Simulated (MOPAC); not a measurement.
Geometry relaxation, with input and output: CH₃Br₃Ge (part 1 of 2)

CH₃Br₃Ge, multiplicity 3, SMILES [CH3][Ge]([Br])([Br])[Br], computed with PM6, unrestricted, COSMO solvent chloroform (MOPAC 23.2.5).

The geometry comes from this level: GFN2-xTB.

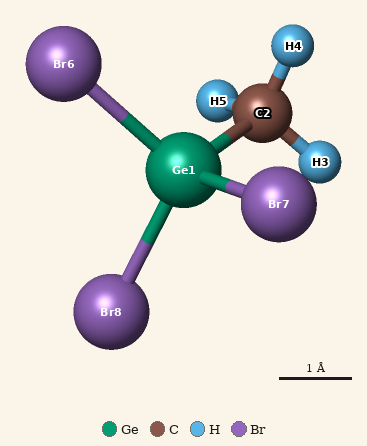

Fig. 1: The starting structure (ball-and-stick view, seen at a tilt; atoms are numbered from 1 in the order of the input). Sticks mark near contacts.

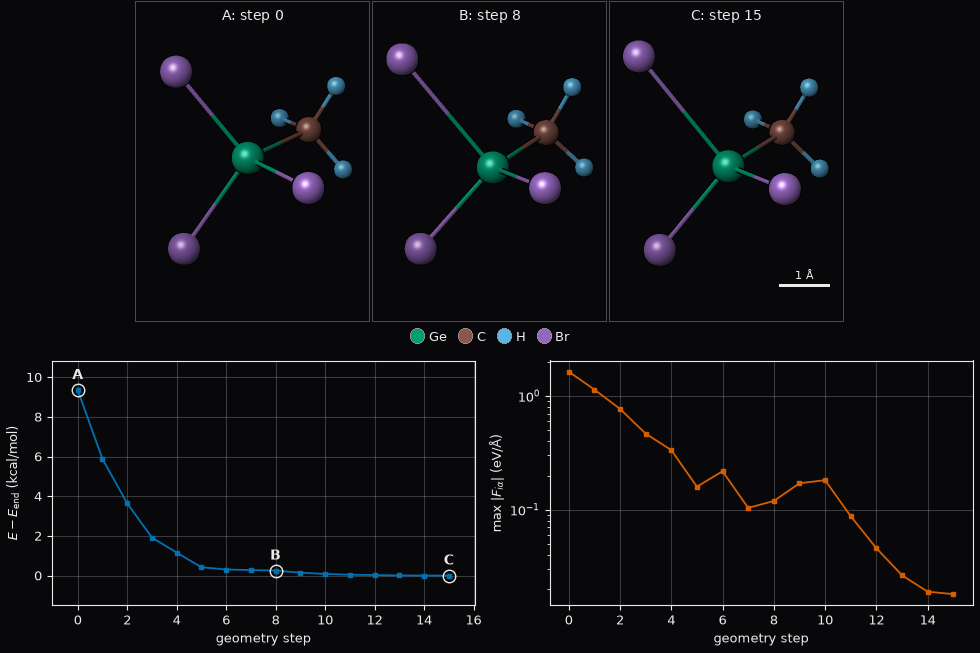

Fig. 2: Frames of the relaxation (ball-and-stick view, seen at a tilt) above the curves, on which the letters mark them (steps are counted from 0).

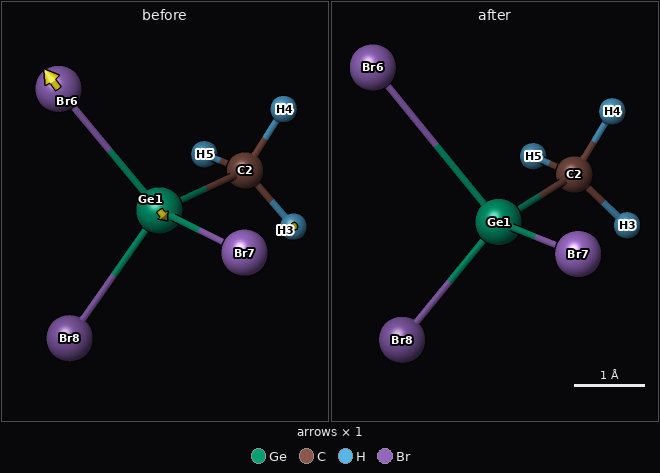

Fig. 3: Before (left) and after (right) the relaxation, at one scale (ball-and-stick view, seen at a tilt). The yellow arrows give the displacements, at true length. Over 15 geometry steps the energy falls by 9.35 kcal/mol. Largest force component: 1.6 eV/Å at the start, 0.018 eV/Å at the end. The atom that moves furthest after the best rigid fit is Br6 (0.39 Å). Largest moves by element: Br 0.39 Å, Ge 0.22 Å, H 0.08 Å, C 0.07 Å. Among the contacts that change: Ge1–Br6 2.339 → 2.943 Å, Ge1–C2 2.007 → 1.892 Å, Ge1–Br7 2.337 → 2.281 Å, C2–H3 1.087 → 1.102 Å. Among the angles that change: C2–Ge1–Br6 110.5° → 104.8°, Br7–Ge1–Br8 108.4° → 113.4°, C2–Ge1–Br7 110.6° → 113.8°. (Atoms are counted from 1 in the order of the input.)

The input that produced these results follows, with the program's output.

Input (calc.mop)
```
PM6 CYCLES=200 GNORM=0.1 EPS=4.71 UHF TRIPLET AUX(PRECISION=9) THREADS=1
job CH3Br3Ge

Ge -0.00239 1  0.00201 1 -0.83093 1
C   0.00283 1 -0.00321 1  1.17608 1
H  -1.01948 1  0.05277 1  1.54012 1
H   0.56477 1  0.85335 1  1.53832 1
H   0.46628 1 -0.91892 1  1.53219 1
Br  2.18564 1 -0.01410 1 -1.65769 1
Br -1.08081 1  1.90971 1 -1.64383 1
Br -1.11683 1 -1.88162 1 -1.65425 1
```

File mol.xyz
```
8
job CH3Br3Ge
Ge    -0.002390     0.002010    -0.830930
C      0.002830    -0.003210     1.176080
H     -1.019480     0.052770     1.540120
H      0.564770     0.853350     1.538320
H      0.466280    -0.918920     1.532190
Br     2.185640    -0.014100    -1.657690
Br    -1.080810     1.909710    -1.643830
Br    -1.116830    -1.881620    -1.654250
```

Run as:
```bash
obabel mol.xyz -omop -xk "PM6 CYCLES=200 GNORM=0.1 EPS=4.71 UHF TRIPLET AUX(PRECISION=9) THREADS=1" -O calc.mop
mopac calc.mop
```

Log
```
MOPAC v23.2.5
PM6 CALCULATION RESULTS

 *  PM6        - The PM6 Hamiltonian to be used
 *  TRIPLET    - SPIN STATE DEFINED AS A TRIPLET
 *  UHF        - UNRESTRICTED HARTREE-FOCK CALCULATION
 *  EPS=4.71   - USE COSMO IMPLICIT SOLVATION MODEL
 *  THREADS=1  - MULTI-THREADING NOT USED
 *  CYCLES=    - DO A MAXIMUM OF 200 STEPS
 *  GNORM      - EXIT WHEN GRADIENT NORM DROPS BELOW 0.100
 *  AUX        - OUTPUT AUXILIARY INFORMATION
PM6 CYCLES=200 GNORM=0.1 EPS=4.71 UHF TRIPLET AUX(PRECISION=9) THREADS=1
 job CH3Br3Ge

   ATOM   CHEMICAL          X               Y               Z
  NUMBER   SYMBOL      (ANGSTROMS)     (ANGSTROMS)     (ANGSTROMS)

     1      Ge         -0.00239000  *   0.00201000  *  -0.83093000  *
     2       C          0.00283000  *  -0.00321000  *   1.17608000  *
     3       H         -1.01948000  *   0.05277000  *   1.54012000  *
     4       H          0.56477000  *   0.85335000  *   1.53832000  *
     5       H          0.46628000  *  -0.91892000  *   1.53219000  *
     6      Br          2.18564000  *  -0.01410000  *  -1.65769000  *
     7      Br         -1.08081000  *   1.90971000  *  -1.64383000  *
     8      Br         -1.11683000  *  -1.88162000  *  -1.65425000  *

          CARTESIAN COORDINATES

    NO.       ATOM           X           Y           Z

     1        Ge         -0.0024      0.0020     -0.8309
     2         C          0.0028     -0.0032      1.1761
     3         H         -1.0195      0.0528      1.5401
     4         H          0.5648      0.8534      1.5383
     5         H          0.4663     -0.9189      1.5322
     6        Br          2.1856     -0.0141     -1.6577
     7        Br         -1.0808      1.9097     -1.6438
     8        Br         -1.1168     -1.8816     -1.6543

           Empirical Formula: C H3 Ge Br3  =     8 atoms

      MOLECULAR POINT GROUP   :   C3

 TRIPLET STATE CALCULATION

          UHF CALCULATION, NO. OF ALPHA ELECTRONS =   17
                           NO. OF BETA  ELECTRONS =   15

          Geometry optimization using EF

          DIAGONAL MATRIX USED AS START HESSIAN

 CYCLE:     1 TIME:   0.070 TIME LEFT:  2.00D  GRAD.:    71.015 HEAT:  14.64155
 CYCLE:     2 TIME:   0.031 TIME LEFT:  2.00D  GRAD.:    46.512 HEAT:  11.17201
 CYCLE:     3 TIME:   0.016 TIME LEFT:  2.00D  GRAD.:    32.490 HEAT:  8.936181
 CYCLE:     4 TIME:   0.016 TIME LEFT:  2.00D  GRAD.:    21.804 HEAT:  7.213354
 CYCLE:     5 TIME:   0.016 TIME LEFT:  2.00D  GRAD.:    14.475 HEAT:  6.452474
 CYCLE:     6 TIME:   0.016 TIME LEFT:  2.00D  GRAD.:     9.187 HEAT:  5.715806
 CYCLE:     7 TIME:   0.012 TIME LEFT:  2.00D  GRAD.:     8.529 HEAT:  5.600248
 CYCLE:     8 TIME:   0.012 TIME LEFT:  2.00D  GRAD.:     5.261 HEAT:  5.575822
 CYCLE:     9 TIME:   0.016 TIME LEFT:  2.00D  GRAD.:     5.415 HEAT:  5.543259
 CYCLE:    10 TIME:   0.012 TIME LEFT:  2.00D  GRAD.:     6.515 HEAT:  5.444782
 CYCLE:    11 TIME:   0.012 TIME LEFT:  2.00D  GRAD.:     5.924 HEAT:  5.376617
 CYCLE:    12 TIME:   0.016 TIME LEFT:  2.00D  GRAD.:     3.121 HEAT:  5.339116
 CYCLE:    13 TIME:   0.016 TIME LEFT:  2.00D  GRAD.:     2.168 HEAT:  5.320976
 CYCLE:    14 TIME:   0.043 TIME LEFT:  2.00D  GRAD.:     1.647 HEAT:  5.301158
 CYCLE:    15 TIME:   0.023 TIME LEFT:  2.00D  GRAD.:     1.178 HEAT:  5.296311
 CYCLE:    16 TIME:   0.102 TIME LEFT:  2.00D  GRAD.:     1.148 HEAT:  5.295920

     TRUST RADIUS NOW LESS THAN  0.00010 OPTIMIZATION TERMINATING
      THE GEOMETRY MAY NOT BE COMPLETELY OPTIMIZED
      (TO CONTINUE, ADD 'LET DDMIN=0.0' TO THE KEYWORD LINE)

 -------------------------------------------------------------------------------
 PM6 CYCLES=200 GNORM=0.1 EPS=4.71 UHF TRIPLET AUX(PRECISION=9) THREADS=1
 job CH3Br3Ge

     GEOMETRY OPTIMISED USING EIGENVECTOR FOLLOWING (EF).
     SCF FIELD WAS ACHIEVED

                              PM6 CALCULATION

          FINAL HEAT OF FORMATION =          5.29593 KCAL/MOL =      22.15818 KJ/MOL
          VAN DER WAALS AREA      =        170.28 SQUARE ANGSTROMS

          DIELECTRIC ENERGY       =         -0.18880 EV
          COSMO AREA              =        170.28 SQUARE ANGSTROMS
          COSMO VOLUME            =        173.23 CUBIC ANGSTROMS

          GRADIENT NORM           =          1.14755          =       0.40572 PER ATOM
          IONIZATION POTENTIAL    =          7.671906 EV
          ALPHA SOMO LUMO (EV)    =         -7.672 -1.249
          BETA  SOMO LUMO (EV)    =        -10.750 -3.663
          NO. OF ALPHA ELECTRONS  =         17
          NO. OF BETA  ELECTRONS  =         15
          MOLECULAR WEIGHT        =        327.3367         POINT GROUP:  Cs

          MOLECULAR DIMENSIONS (Angstroms)

            Atom       Atom       Distance
           Br     6    H     3     4.92803
            H     5   Br     7     4.38016
            H     4   Br     8     4.29902

          SCF CALCULATIONS        =         39

          WALL-CLOCK TIME         =      0.590 SECONDS
          COMPUTATION TIME        =      0.582 SECONDS

   ATOM   CHEMICAL          X               Y               Z
  NUMBER   SYMBOL      (ANGSTROMS)     (ANGSTROMS)     (ANGSTROMS)

     1      Ge         -0.22638642  *   0.00590804  *  -0.76903896  *
     2       C         -0.06273943  *  -0.00172141  *   1.11560573  *
     3       H         -1.04352309  *   0.05197326  *   1.61567217  *
     4       H          0.52468730  *   0.85452173  *   1.48393059  *
     5       H          0.42879588  *  -0.91631967  *   1.48454740  *
     6      Br          2.54349844  *  -0.02161604  *  -1.76268877  *
     7      Br         -1.13796806  *   1.92138741  *  -1.60659492  *
     8      Br         -1.16719790  *  -1.89040803  *  -1.61905641  *

                             CARTESIAN COORDINATES

   1   Ge       -0.226386416     0.005908044    -0.769038959
   2    C       -0.062739434    -0.001721408     1.115605727
   3    H       -1.043523090     0.051973260     1.615672168
   4    H        0.524687298     0.854521735     1.483930594
   5    H        0.428795883    -0.916319668     1.484547404
   6   Br        2.543498440    -0.021616043    -1.762688770
   7   Br       -1.137968065     1.921387415    -1.606594916
   8   Br       -1.167197895    -1.890408034    -1.619056412

           Empirical Formula: C H3 Ge Br3  =     8 atoms

      MOLECULAR POINT GROUP   :   Cs

          ALPHA EIGENVALUES
 -28.20018 -27.98841 -27.74502 -25.07052 -18.52375 -14.56004 -14.44489 -13.63742
 -12.95813 -12.79477 -12.69436 -12.11071 -11.52437 -11.23272 -10.90520 -10.84253
  -7.67191  -1.24863  -1.21990   1.27207   5.40810   5.43019   6.51091 109.14660
 109.43271 109.76532 110.87032 110.91681 112.68074 113.18762 113.54112 114.18196
 114.21206 114.47887 114.70861 115.14046 115.30061 115.71455

           BETA EIGENVALUES
 -27.51514 -27.27450 -25.02837 -22.82258 -18.15821 -14.47731 -14.27185 -12.68357
 -12.37026 -12.33679 -11.56677 -11.00939 -10.97215 -10.85801 -10.75007  -3.66316
  -1.91200  -1.01541  -0.85458   1.45384   5.43668   5.44631   6.52209 111.44723
 111.46799 112.35447 112.70639 112.74853 113.08097 113.41438 113.97882 114.68136
 114.72636 114.76986 114.88734 115.35570 115.53282 115.97549

              NET ATOMIC CHARGES AND DIPOLE CONTRIBUTIONS

  ATOM NO.   TYPE          CHARGE      No. of ELECS.   s-Pop       p-Pop       d-Pop
    1         Ge           0.468690        3.5313     1.32126     2.21005
    2          C          -0.646055        4.6461     1.09251     3.55355
    3          H           0.202000        0.7980     0.79800
    4          H           0.200623        0.7994     0.79938
    5          H           0.200780        0.7992     0.79922
    6         Br           0.097217        6.9028     1.99680     4.90399     0.00199
    7         Br          -0.261384        7.2614     1.97893     5.27804     0.00442
    8         Br          -0.261871        7.2619     1.97896     5.27849     0.00442
 DIPOLE           X         Y         Z       TOTAL
 POINT-CHG.     3.676    -0.036     2.467     4.427
 HYBRID        -1.276     0.011     0.251     1.301
 SUM            2.400    -0.025     2.717     3.626

          ATOMIC ORBITAL ELECTRON POPULATIONS

     Atom    s        px        py        pz      x^2-y^2     xz        z^2       yz        xy
    1 Ge   1.32126   0.75673   0.61805   0.83528
    2  C   1.09251   1.22164   1.22001   1.11190
    3  H   0.79800
    4  H   0.79938
    5  H   0.79922
    6 Br   1.99680   1.78873   1.99656   1.11870   0.00070   0.00058   0.00050   0.00002   0.00019
    7 Br   1.97893   1.85843   1.52790   1.89170   0.00105   0.00034   0.00060   0.00113   0.00130
    8 Br   1.97896   1.85254   1.53661   1.88934   0.00101   0.00036   0.00059   0.00112   0.00133

                    (SZ)    =    1.000000
                    (S**2)  =    2.005361

          ATOMIC ORBITAL SPIN POPULATIONS

    Atom   Total    s     px     py     pz   x^2-y^2  xz     z^2    yz     xy
         Atomic
    1 Ge  0.6640  0.172  0.369 -0.018  0.141
    2  C  0.0426  0.003  0.002  0.001  0.036
    3  H  0.0124  0.012
    4  H -0.0019 -0.002
    5  H -0.0019 -0.002
    6 Br  1.0852  0.002  0.204  0.001  0.878  0.000  0.000 -0.000  0.000 -0.000
    7 Br  0.0996 -0.000  0.069  0.038 -0.008  0.000  0.000  0.000  0.000  0.000
    8 Br  0.1001 -0.000  0.071  0.037 -0.008  0.000  0.000  0.000 -0.000  0.000

 *                    *
 * JOB ENDED NORMALLY *
 *                    *

 TOTAL JOB TIME:             0.59 SECONDS

 == MOPAC DONE ==
```
